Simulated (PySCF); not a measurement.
**C3H10FSi2 (SMILES C[SiH2]C[C@H](F)[SiH2]) (doublet): density, localisation and related maps**

```yaml
atoms:
  - { symbol: C, position_ang: [2.3677, 0.2553, 0.5688] }
  - { symbol: Si, position_ang: [1.3013, -0.8540, -0.5433] }
  - { symbol: C, position_ang: [-0.4293, -0.0609, -0.7360] }
  - { symbol: C, position_ang: [-1.1842, 0.0611, 0.5817] }
  - { symbol: F, position_ang: [-1.2291, -1.1939, 1.1912] }
  - { symbol: Si, position_ang: [-2.9801, 0.6874, 0.3401] }
  - { symbol: H, position_ang: [3.3748, -0.1416, 0.6501] }
  - { symbol: H, position_ang: [1.9633, 0.3229, 1.5749] }
  - { symbol: H, position_ang: [2.4442, 1.2650, 0.1736] }
  - { symbol: H, position_ang: [1.8942, -0.9333, -1.8860] }
  - { symbol: H, position_ang: [1.1689, -2.1941, 0.0286] }
  - { symbol: H, position_ang: [-1.0218, -0.6588, -1.4300] }
  - { symbol: H, position_ang: [-0.3490, 0.9377, -1.1669] }
  - { symbol: H, position_ang: [-0.6164, 0.6916, 1.2768] }
  - { symbol: H, position_ang: [-3.7468, -0.2374, -0.4839] }
  - { symbol: H, position_ang: [-2.9652, 2.0619, -0.1509] }
```

Geometry: GFN2-xTB.

Level of theory: PySCF, UKS B3LYP, pcH-1 on C F H Si, non-relativistic, mean-field spin-orbit, GIAO.

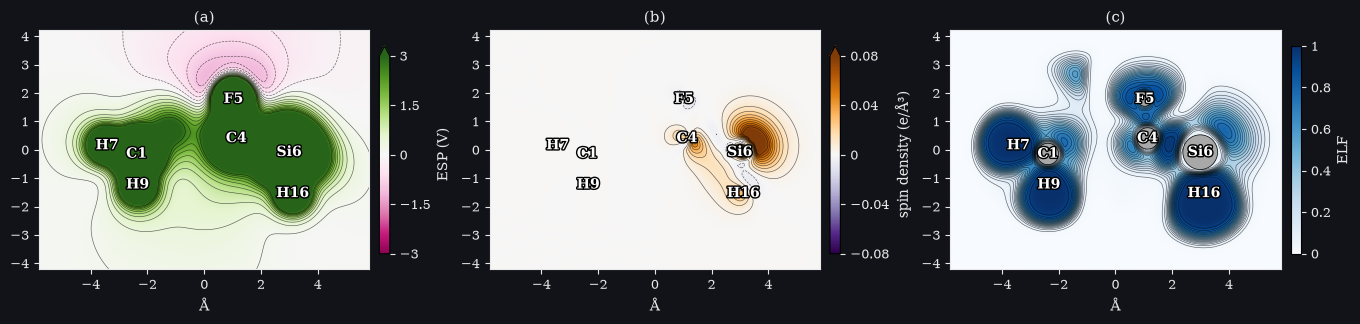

Figure 1. (a) molecular electrostatic potential; (b) spin density (α minus β); (c) ELF on the plane of atoms C4, Si6 and H16. Grey discs cover the atomic cores in the ELF map.

### Interpret the plot.

The plane passes through C, F, Si and H nuclei.
C–F (1.40 Å): the ELF peaks at about 0.85 between the atoms, as expected for a polar covalent bond.
C–Si (1.92 Å): the ELF peaks at about 1 between the atoms: localised, covalent bonding.
C–H (1.09 Å): the ELF climbs to about 1 towards the hydrogen, as it does in any bond to H (a covalent bond by its length).
Si–H (1.46 Å): the ELF climbs to about 1 towards the hydrogen.
The ELF also peaks beside F5, away from the bonds: non-bonding electrons, paired or unpaired.
The unpaired spin (1 electron) lies mostly on Si6 (about 0.8), in electrons by Hirshfeld's partition.
In this plane, outside the dense part of the molecule, the potential is most negative (−1.2 V) near F5.

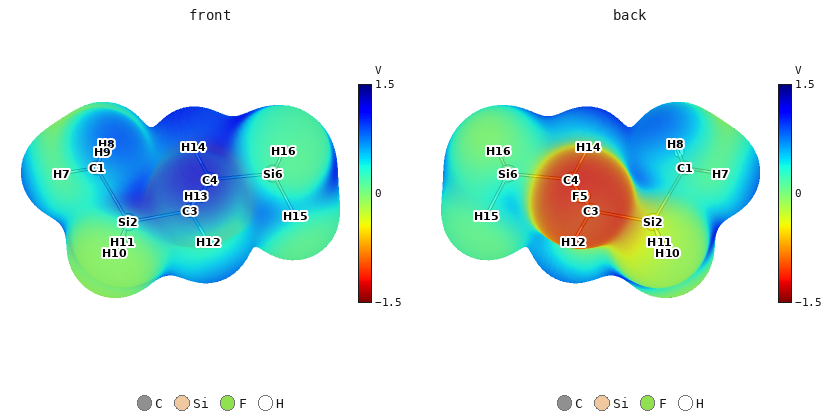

Figure 2. The electrostatic potential painted on the density surface at 0.002 e/bohr³, seen from the front and from behind; red is negative and blue positive.

### Describe the electrostatic potential map.

The most negative region (about −1.1 V) lies over F5, the most positive (about +1.1 V) over Si2, C4 and Si6.

Run time: the PySCF run behind this (16 atoms in its input) needed 69 s of wall time on one thread of Arm Neoverse V1, with a peak memory of 0.96 GiB. The host was shared with other jobs, which can slow a run.
